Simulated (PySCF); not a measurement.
# C₄H₇NSi: core binding energies at several levels of theory, part 2 of 4

PySCF 2.14.0. Atoms count from 0. Earlier steps stand in the parts before.

### Step 5. Core-electron binding energies: PBE0, X2C

The job: settings as JSON, then the geometry in Å.

```
{"job": {"kind": "xps", "xc": "PBE0"}, "charge": 0, "multiplicity": 1}
N      0.001360     1.883089     1.888457
C     -0.012049     0.982205     1.158188
C      0.014337    -0.135357     0.255836
Si     1.719300    -0.556507    -0.441339
C     -1.206334    -0.361765    -0.625168
C     -0.962550    -1.272740     0.521695
H      2.257488     0.593160    -1.223543
H      2.658466    -0.903455     0.663585
H      1.526623    -1.737195    -1.336682
H     -2.014791     0.368976    -0.546315
H     -1.024129    -0.729143    -1.638801
H     -0.609486    -2.289320     0.326377
H     -1.598483    -1.174634     1.404831
```

Level: delta-SCF UKS PBE0, pcX-2 on the ionised atom, pcseg-1 elsewhere, spin-free X2C.

Log:

```text
ground state, core basis on atom 0 (N), 154 functions
  cycle   1  E = -501.02266461  |g| = 4.26e-01
  cycle   2  E = -500.86987255  |g| = 9.43e-01
  cycle   3  E = -501.06720564  |g| = 8.27e-02
  cycle   4  E = -501.06868224  |g| = 3.90e-02
  cycle   5  E = -501.06905814  |g| = 7.30e-03
  cycle   6  E = -501.06907304  |g| = 1.67e-03
  cycle   7  E = -501.06907315  |g| = 3.05e-04
  E(ground) = -501.06892676 Eh
hole in N 1s of atom 0
  cycle   1  E = -485.51062663  |g| = 1.85e+00
  cycle   2  E = -484.30458766  |g| = 2.28e+00
  cycle   3  E = -486.03089147  |g| = 6.07e-01
  cycle   4  E = -486.15875387  |g| = 3.26e-01
  cycle   5  E = -486.21419300  |g| = 7.32e-02
  cycle   6  E = -486.21618136  |g| = 2.10e-02
  cycle   7  E = -486.21638002  |g| = 9.19e-03
  cycle   8  E = -486.21644079  |g| = 3.47e-03
  cycle   9  E = -486.21645942  |g| = 2.07e-03
  cycle  10  E = -486.21646860  |g| = 9.66e-04
  cycle  11  E = -486.21646967  |g| = 1.74e-04
  E(ion) = -486.21633479 Eh   <S^2> = 0.7817   hole on atom = 1.000   binding energy = 404.160 eV
ground state, core basis on atom 1 (C), 154 functions
  cycle   1  E = -501.06105100  |g| = 6.91e-02
  cycle   2  E = -501.05959807  |g| = 9.08e-02
  cycle   3  E = -501.06103829  |g| = 3.85e-02
  cycle   4  E = -501.06135886  |g| = 3.31e-03
  cycle   5  E = -501.06136202  |g| = 2.14e-04
  E(ground) = -501.06127331 Eh
hole in C 1s of atom 1
  cycle   1  E = -489.80120803  |g| = 1.51e+00
  cycle   2  E = -488.98918230  |g| = 1.91e+00
  cycle   3  E = -490.16848561  |g| = 6.62e-01
  cycle   4  E = -490.28527544  |g| = 3.41e-01
  cycle   5  E = -490.33348493  |g| = 1.20e-01
  cycle   6  E = -490.34171351  |g| = 1.87e-02
  cycle   7  E = -490.34199761  |g| = 6.99e-03
  cycle   8  E = -490.34211009  |g| = 4.45e-03
  cycle   9  E = -490.34219143  |g| = 2.55e-03
  cycle  10  E = -490.34221170  |g| = 1.24e-03
  cycle  11  E = -490.34221307  |g| = 2.89e-04
  E(ion) = -490.34210777 Eh   <S^2> = 0.7946   hole on atom = 1.000   binding energy = 291.683 eV
ground state, core basis on atom 2 (C), 154 functions
  cycle   1  E = -501.05912101  |g| = 6.04e-02
  cycle   2  E = -501.05906710  |g| = 2.52e-02
  cycle   3  E = -501.05908884  |g| = 2.35e-02
  cycle   4  E = -501.05920841  |g| = 8.25e-03
  cycle   5  E = -501.05922294  |g| = 2.71e-04
  E(ground) = -501.05913635 Eh
hole in C 1s of atom 2
  cycle   1  E = -489.77767028  |g| = 1.53e+00
  cycle   2  E = -488.83599932  |g| = 2.03e+00
  cycle   3  E = -490.18031067  |g| = 6.31e-01
  cycle   4  E = -490.25213134  |g| = 4.79e-01
  cycle   5  E = -490.35184373  |g| = 5.74e-02
  cycle   6  E = -490.35322128  |g| = 1.30e-02
  cycle   7  E = -490.35330909  |g| = 3.15e-03
  cycle   8  E = -490.35331634  |g| = 1.49e-03
  cycle   9  E = -490.35331826  |g| = 5.93e-04
  cycle  10  E = -490.35331886  |g| = 2.12e-04
  E(ion) = -490.35312290 Eh   <S^2> = 0.7641   hole on atom = 1.000   binding energy = 291.325 eV
ground state, core basis on atom 3 (Si), 165 functions
  cycle   1  E = -501.12160425  |g| = 2.09e-01
  cycle   2  E = -501.12159625  |g| = 3.61e-02
  cycle   3  E = -501.12137991  |g| = 4.43e-02
  cycle   4  E = -501.12176012  |g| = 1.71e-02
  cycle   5  E = -501.12182237  |g| = 2.55e-03
  cycle   6  E = -501.12182263  |g| = 2.18e-04
  E(ground) = -501.12182054 Eh
hole in Si 1s of atom 3
  cycle   1  E = -432.24778028  |g| = 4.38e+00
  cycle   2  E = -432.69299568  |g| = 1.87e+00
  cycle   3  E = -433.14639313  |g| = 6.02e-01
  cycle   4  E = -433.22944163  |g| = 4.61e-01
  cycle   5  E = -433.31577351  |g| = 1.48e-01
  cycle   6  E = -433.32614318  |g| = 2.27e-02
  cycle   7  E = -433.32637927  |g| = 6.80e-03
  cycle   8  E = -433.32640431  |g| = 1.47e-03
  cycle   9  E = -433.32640606  |g| = 2.94e-04
  E(ion) = -433.32638719 Eh   <S^2> = 0.7519   hole on atom = 1.000   binding energy = 1844.808 eV
hole in Si 2p of atom 3
  cycle   1  E = -496.85758972  |g| = 1.22e+00
  cycle   2  E = -496.90687124  |g| = 9.12e-01
  cycle   3  E = -497.15119965  |g| = 2.70e-01
  cycle   4  E = -497.17211415  |g| = 1.78e-01
  cycle   5  E = -497.18477962  |g| = 4.66e-02
  cycle   6  E = -497.18583814  |g| = 1.01e-02
  cycle   7  E = -497.18589188  |g| = 1.72e-03
  cycle   8  E = -497.18589407  |g| = 5.93e-04
  cycle   9  E = -497.18589403  |g| = 1.88e-04
  E(ion) = -497.18587122 Eh   <S^2> = 0.7531   hole on atom = 1.002   binding energy = 107.103 eV
  2p3/2 = 106.883 eV   2p1/2 = 107.499 eV
ground state, core basis on atom 4 (C), 154 functions
  cycle   1  E = -501.05692489  |g| = 5.90e-02
  cycle   2  E = -501.05691064  |g| = 1.92e-02
  cycle   3  E = -501.05684228  |g| = 2.60e-02
  cycle   4  E = -501.05698994  |g| = 7.59e-03
  cycle   5  E = -501.05700186  |g| = 7.37e-04
  cycle   6  E = -501.05700133  |g| = 6.55e-05
  E(ground) = -501.05691789 Eh
hole in C 1s of atom 4
  cycle   1  E = -489.79299703  |g| = 1.52e+00
  cycle   2  E = -489.19049076  |g| = 1.78e+00
  cycle   3  E = -490.29006122  |g| = 3.96e-01
  cycle   4  E = -490.28157307  |g| = 4.17e-01
  cycle   5  E = -490.35826568  |g| = 5.77e-02
  cycle   6  E = -490.35979113  |g| = 9.39e-03
  cycle   7  E = -490.35984790  |g| = 2.33e-03
  cycle   8  E = -490.35985343  |g| = 1.14e-03
  cycle   9  E = -490.35985640  |g| = 5.99e-04
  cycle  10  E = -490.35985600  |g| = 2.34e-04
  E(ion) = -490.35977954 Eh   <S^2> = 0.7649   hole on atom = 1.000   binding energy = 291.084 eV
```

Wall time 90 s (1 thread of Arm Neoverse N1, shared host); peak memory 0.64 GiB.

The holes in one table. −ε is the ground-state orbital energy:

```tsv
hole	stands for	environment	ΔSCF (eV; 2p as the shell's mean)	−ε (eV)	⟨S²⟩
N1s on N0	N0	nitrile nitrogen	404.16	391.5	0.782
C1s on C1	C1	nitrile carbon	291.68	279.4	0.795
C1s on C2	C2	three-membered-ring carbon	291.33	280.0	0.764
Si1s on Si3	Si3	silicon bonded to C, 3 H	1844.81	1807.1	0.752
Si2p on Si3	Si3	silicon bonded to C, 3 H	107.09	100.0	0.753
C1s on C4	C4, C5	three-membered-ring carbon	291.08	279.5	0.765
```

Each hole run stands for the others of its class of like atoms.

With the spin-orbit splitting: Si3 2p3/2 106.88, 2p1/2 107.50 eV. The table gives each 2p level as the mean over the whole 2p shell (two parts 2p3/2, one part 2p1/2), which differs a little from the single hole in the log.

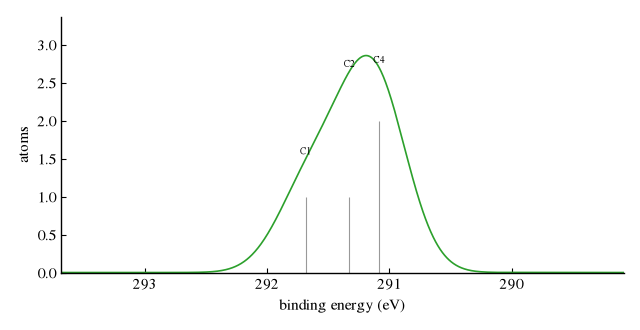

The C1s photoelectron lines, weighted by the number of atoms. Lines are broadened to a width of 0.60 eV (Gaussian).

### Step 6. X-ray photoelectron lines: PBE, X2C

The job, as its differences from that of step 5:

```diff
@@ -1,2 +1,2 @@
-{"job": {"kind": "xps", "xc": "PBE0"}, "charge": 0, "multiplicity": 1}
+{"job": {"kind": "xps", "xc": "PBE"}, "charge": 0, "multiplicity": 1}
 N      0.001360     1.883089     1.888457
```

Level: delta-SCF UKS PBE, pcX-2 on the ionised atom, pcseg-1 elsewhere, spin-free X2C.

Log:

```text
ground state, core basis on atom 0 (N), 154 functions
  cycle   1  E = -500.96746145  |g| = 4.82e-01
  cycle   2  E = -500.69368877  |g| = 1.18e+00
  cycle   3  E = -501.00540383  |g| = 2.98e-01
  cycle   4  E = -501.02612978  |g| = 5.83e-02
  cycle   5  E = -501.02693111  |g| = 1.92e-02
  cycle   6  E = -501.02702385  |g| = 4.39e-03
  cycle   7  E = -501.02703095  |g| = 1.70e-03
  cycle   8  E = -501.02703160  |g| = 5.39e-04
  cycle   9  E = -501.02702997  |g| = 1.20e-04
  E(ground) = -501.02679681 Eh
hole in N 1s of atom 0
  cycle   1  E = -485.48483859  |g| = 1.87e+00
  cycle   2  E = -482.62170819  |g| = 2.87e+00
  cycle   3  E = -485.79076418  |g| = 8.24e-01
  cycle   4  E = -485.98746006  |g| = 6.38e-01
  cycle   5  E = -486.17437166  |g| = 2.12e-01
  cycle   6  E = -486.18702349  |g| = 9.40e-02
  cycle   7  E = -486.19102067  |g| = 1.66e-02
  cycle   8  E = -486.19115006  |g| = 6.07e-03
  cycle   9  E = -486.19117169  |g| = 1.32e-03
  cycle  10  E = -486.19117203  |g| = 6.17e-04
  cycle  11  E = -486.19117309  |g| = 1.54e-04
  E(ion) = -486.19095195 Eh   <S^2> = 0.7713   hole on atom = 1.000   binding energy = 403.704 eV
ground state, core basis on atom 1 (C), 154 functions
  cycle   1  E = -501.01871476  |g| = 8.55e-02
  cycle   2  E = -501.01363687  |g| = 1.60e-01
  cycle   3  E = -501.01822460  |g| = 6.55e-02
  cycle   4  E = -501.01915200  |g| = 1.02e-02
  cycle   5  E = -501.01917931  |g| = 1.16e-03
  cycle   6  E = -501.01917981  |g| = 3.47e-04
  E(ground) = -501.01901492 Eh
hole in C 1s of atom 1
  cycle   1  E = -489.77622462  |g| = 1.52e+00
  cycle   2  E = -484.02681143  |g| = 2.97e+00
  cycle   3  E = -485.88491869  |g| = 1.83e+00
  cycle   4  E = -489.61470431  |g| = 1.23e+00
  cycle   5  E = -490.27971682  |g| = 2.36e-01
  cycle   6  E = -490.27588380  |g| = 2.93e-01
  cycle   7  E = -490.31827122  |g| = 9.03e-02
  cycle   8  E = -490.32134718  |g| = 2.20e-02
  cycle   9  E = -490.32159773  |g| = 1.04e-02
  cycle  10  E = -490.32164058  |g| = 5.13e-03
  cycle  11  E = -490.32165484  |g| = 1.50e-03
  cycle  12  E = -490.32165612  |g| = 2.43e-04
  E(ion) = -490.32147210 Eh   <S^2> = 0.7729   hole on atom = 1.000   binding energy = 291.095 eV
ground state, core basis on atom 2 (C), 154 functions
  cycle   1  E = -501.01621372  |g| = 7.47e-02
  cycle   2  E = -501.01594829  |g| = 4.00e-02
  cycle   3  E = -501.01580925  |g| = 4.69e-02
  cycle   4  E = -501.01623895  |g| = 2.20e-02
  cycle   5  E = -501.01634508  |g| = 9.16e-04
  cycle   6  E = -501.01634509  |g| = 3.03e-04
  E(ground) = -501.01619264 Eh
hole in C 1s of atom 2
  cycle   1  E = -489.74809439  |g| = 1.54e+00
  cycle   2  E = -487.38552591  |g| = 2.81e+00
  cycle   3  E = -489.83391003  |g| = 1.04e+00
  cycle   4  E = -490.03685847  |g| = 7.88e-01
  cycle   5  E = -490.31683155  |g| = 1.33e-01
  cycle   6  E = -490.32414217  |g| = 3.79e-02
  cycle   7  E = -490.32481071  |g| = 1.23e-02
  cycle   8  E = -490.32487512  |g| = 3.95e-03
  cycle   9  E = -490.32488359  |g| = 7.14e-04
  cycle  10  E = -490.32488480  |g| = 1.73e-04
  E(ion) = -490.32459355 Eh   <S^2> = 0.7613   hole on atom = 1.000   binding energy = 290.933 eV
ground state, core basis on atom 3 (Si), 165 functions
  cycle   1  E = -501.08028044  |g| = 2.67e-01
  cycle   2  E = -501.08015872  |g| = 5.20e-02
  cycle   3  E = -501.07962202  |g| = 6.50e-02
  cycle   4  E = -501.08028399  |g| = 3.58e-02
  cycle   5  E = -501.08055285  |g| = 8.54e-03
  cycle   6  E = -501.08056867  |g| = 9.51e-04
  cycle   7  E = -501.08056779  |g| = 1.76e-04
  E(ground) = -501.08052435 Eh
hole in Si 1s of atom 3
  cycle   1  E = -432.23982053  |g| = 4.42e+00
  cycle   2  E = -431.75404331  |g| = 2.50e+00
  cycle   3  E = -432.21494260  |g| = 1.40e+00
  cycle   4  E = -432.85457034  |g| = 9.88e-01
  cycle   5  E = -433.18440897  |g| = 5.39e-01
  cycle   6  E = -433.32385074  |g| = 8.69e-02
  cycle   7  E = -433.32642006  |g| = 4.79e-02
  cycle   8  E = -433.32761293  |g| = 1.04e-02
  cycle   9  E = -433.32767489  |g| = 2.32e-03
  cycle  10  E = -433.32767769  |g| = 1.08e-03
  cycle  11  E = -433.32767842  |g| = 2.24e-04
  E(ion) = -433.32761939 Eh   <S^2> = 0.7515   hole on atom = 1.000   binding energy = 1843.650 eV
hole in Si 2p of atom 3
  cycle   1  E = -496.82546945  |g| = 1.23e+00
  cycle   2  E = -496.41418739  |g| = 1.35e+00
  cycle   3  E = -496.97608870  |g| = 6.05e-01
  cycle   4  E = -497.08700011  |g| = 3.95e-01
  cycle   5  E = -497.14727901  |g| = 1.36e-01
  cycle   6  E = -497.15611268  |g| = 3.87e-02
  cycle   7  E = -497.15691100  |g| = 7.39e-03
  cycle   8  E = -497.15694014  |g| = 1.86e-03
  cycle   9  E = -497.15694452  |g| = 6.57e-04
  cycle  10  E = -497.15694287  |g| = 2.00e-04
  E(ion) = -497.15687805 Eh   <S^2> = 0.7520   hole on atom = 1.002   binding energy = 106.768 eV
  2p3/2 = 106.542 eV   2p1/2 = 107.165 eV
ground state, core basis on atom 4 (C), 154 functions
  cycle   1  E = -501.01474761  |g| = 7.44e-02
  cycle   2  E = -501.01454042  |g| = 3.71e-02
  cycle   3  E = -501.01399336  |g| = 6.17e-02
  cycle   4  E = -501.01478803  |g| = 2.27e-02
  cycle   5  E = -501.01490335  |g| = 2.99e-03
  cycle   6  E = -501.01490364  |g| = 2.75e-04
  E(ground) = -501.01474745 Eh
hole in C 1s of atom 4
  cycle   1  E = -489.76491904  |g| = 1.53e+00
  cycle   2  E = -488.23700074  |g| = 2.32e+00
  cycle   3  E = -490.09846537  |g| = 7.11e-01
  cycle   4  E = -489.98187523  |g| = 8.56e-01
  cycle   5  E = -490.32264361  |g| = 1.45e-01
  cycle   6  E = -490.33207574  |g| = 3.86e-02
  cycle   7  E = -490.33281918  |g| = 1.12e-02
  cycle   8  E = -490.33287238  |g| = 4.01e-03
  cycle   9  E = -490.33288073  |g| = 7.48e-04
  cycle  10  E = -490.33288168  |g| = 3.62e-04
  E(ion) = -490.33273637 Eh   <S^2> = 0.7617   hole on atom = 1.000   binding energy = 290.672 eV
```

Wall time 50 s (1 thread of Arm Neoverse N1, shared host); peak memory 0.58 GiB.

Binding energies by hole, beside the orbital energy of the ground state; the difference holds orbital relaxation and, for a density functional, its self-interaction error:

```tsv
hole	stands for	environment	ΔSCF (eV; 2p as the shell's mean)	−ε (eV)	⟨S²⟩
N1s on N0	N0	nitrile nitrogen	403.70	380.5	0.771
C1s on C1	C1	nitrile carbon	291.09	270.0	0.773
C1s on C2	C2	three-membered-ring carbon	290.93	270.7	0.761
Si1s on Si3	Si3	silicon bonded to C, 3 H	1843.65	1783.9	0.751
Si2p on Si3	Si3	silicon bonded to C, 3 H	106.75	94.5	0.752
C1s on C4	C4, C5	three-membered-ring carbon	290.67	270.2	0.762
```

Each hole run stands for the others of its class of like atoms.

With the spin-orbit splitting: Si3 2p3/2 106.54, 2p1/2 107.16 eV. The table gives each 2p level as the mean over the whole 2p shell (two parts 2p3/2, one part 2p1/2), which differs a little from the single hole in the log.

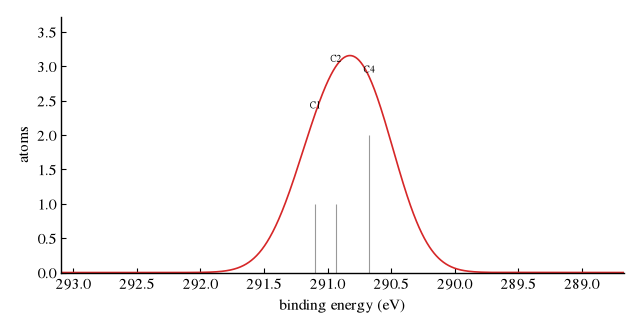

The C1s photoelectron lines, weighted by the number of atoms. Lines are broadened to a width of 0.60 eV (Gaussian).

[end of part 2 of 4]
